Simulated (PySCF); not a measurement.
## Run report: Cd⁺, atomic calculation

Cd⁺, configuration 1s2 2s2 2p6 3s2 3p6 3d10 4s2 4p6 4d9 5s1 6s1, multiplicity 4. Computed at this level: unrestricted r2SCAN, aug-cc-pVDZ-PP with ECP28, scalar-relativistic core potential (PySCF).

**Summary**

- outcome: converged
- total energy (valence electrons, under a core potential): −166.695761 hartree
- ⟨S²⟩: 3.751
- ⟨L²⟩: 6.08
- SCF iterations: 15
- hardware: 1 CPU thread, shared host
- CPU time: 3.6 s (integrals apart)

**Notes**

The driver held the occupations shell by shell, and empty p levels lie below the filled 6s. This is not the ground configuration of the species.

**Input file**
```python
from pyscf import gto, scf, dft, mp, cc
mol = gto.M(atom="Cd 0 0 0", charge=1, spin=3, symmetry="D2h",
            basis="aug-cc-pVDZ-PP",
            ecp="aug-cc-pVDZ-PP")
mf = dft.UKS(mol, xc="R2SCAN")
mf.irrep_nelec = {'Ag': (5, 2), 'B1g': (1, 1), 'B2g': (1, 1), 'B3g': (1, 1), 'B1u': (1, 1), 'B2u': (1, 1), 'B3u': (1, 1)}
mf.kernel()
```

The script is an equivalent of what the driver set up; the driver started from orbitals of its own, so the log can be shorter than this script's would be, and it computed the properties (radii, ⟨L²⟩, response) afterwards. It held the occupations shell by shell, which the script's counts by irreducible representation don't always enforce.

**The program's output (extracts)**
```
damping factor = 0
level_shift factor = 0
DIIS = <class 'pyscf.scf.diis.CDIIS'>
diis_start_cycle = 1
diis_space = 10
diis_damp = 0
SCF conv_tol = 1e-09
SCF conv_tol_grad = None
number electrons alpha = 11  beta = 8
XC functionals = R2SCAN
    J. W. Furness, A. D. Kaplan, J. Ning, J. P. Perdew, and J. Sun.,  J. Phys. Chem. Lett. 11, 8208-8215 (2020)
    J. W. Furness, A. D. Kaplan, J. Ning, J. P. Perdew, and J. Sun.,  J. Phys. Chem. Lett. 11, 9248-9248 (2020)
    J. W. Furness, A. D. Kaplan, J. Ning, J. P. Perdew, and J. Sun.,  J. Phys. Chem. Lett. 11, 8208-8215 (2020)
    J. W. Furness, A. D. Kaplan, J. Ning, J. P. Perdew, and J. Sun.,  J. Phys. Chem. Lett. 11, 9248-9248 (2020)
cycle= 1 E= -166.695604674575  delta_E= -0.00767  |g|= 0.0201  |ddm|= 0.361
cycle= 2 E= -166.695656624535  delta_E= -5.19e-05  |g|= 0.0156  |ddm|= 0.0643
cycle= 3 E= -166.695718010262  delta_E= -6.14e-05  |g|= 0.00167  |ddm|= 0.0288
cycle= 4 E= -166.695731667098  delta_E= -1.37e-05  |g|= 0.000663  |ddm|= 0.0267
cycle= 5 E= -166.695743803371  delta_E= -1.21e-05  |g|= 0.000561  |ddm|= 0.0282
cycle= 6 E= -166.695759896385  delta_E= -1.61e-05  |g|= 0.000343  |ddm|= 0.0854
cycle= 7 E= -166.695760077189  delta_E= -1.81e-07  |g|= 0.000183  |ddm|= 0.002
cycle= 8 E= -166.695760603204  delta_E= -5.26e-07  |g|= 0.000116  |ddm|= 0.0125
cycle= 9 E= -166.695760501532  delta_E= 1.02e-07  |g|= 0.00011  |ddm|= 0.00275
cycle= 10 E= -166.695760994574  delta_E= -4.93e-07  |g|= 3.07e-05  |ddm|= 0.0229
cycle= 11 E= -166.69576095239  delta_E= 4.22e-08  |g|= 3.67e-05  |ddm|= 0.00213
cycle= 12 E= -166.695760990066  delta_E= -3.77e-08  |g|= 2.13e-05  |ddm|= 0.00889
cycle= 13 E= -166.695761012937  delta_E= -2.29e-08  |g|= 7.74e-06  |ddm|= 0.00245
cycle= 14 E= -166.695761015933  delta_E= -3e-09  |g|= 6.31e-07  |ddm|= 0.0013
cycle= 15 E= -166.695761015947  delta_E= -1.41e-11  |g|= 6.4e-08  |ddm|= 7.47e-05
converged SCF energy = -166.695761015947  <S^2> = 3.7508687  2S+1 = 4.0004343
```

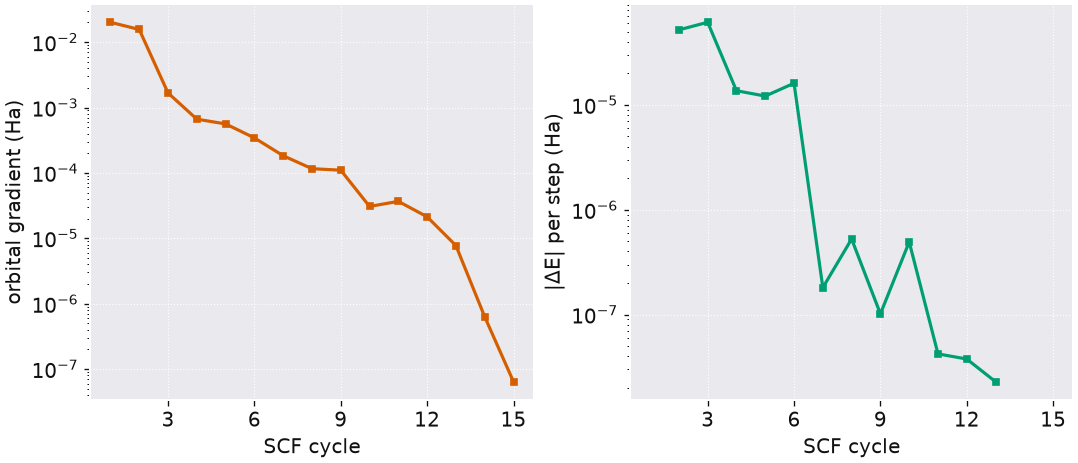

Convergence: orbital gradient and change of the energy from step to step (the smallest changes aren't drawn) against the SCF cycle. The residual falls almost steadily, with no more than small rises or pauses. It goes from 0.020 to 6.4×10⁻⁸ in 15 steps.

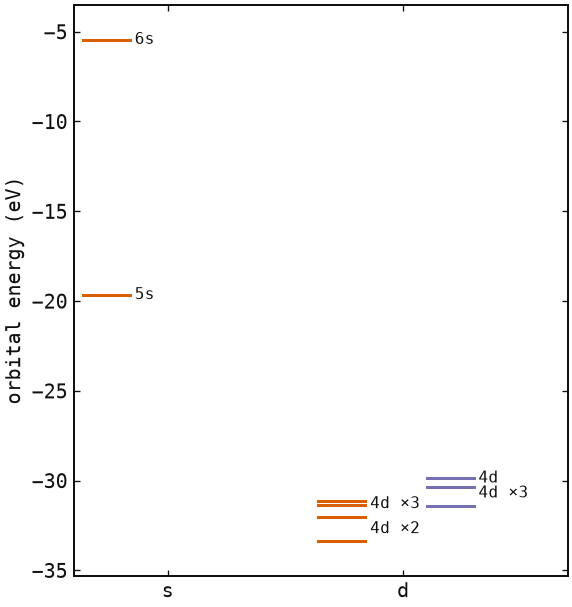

Orbital energies of the mean field, from the top down to −33.4 eV, by angular momentum, α spin at the left of each column and β at the right; ×n counts the orbitals under one label. Empty levels that the record names by l alone aren't drawn. The highest filled orbital is 6s α at −5.45 eV, the lowest empty one d β at −29.5 eV.
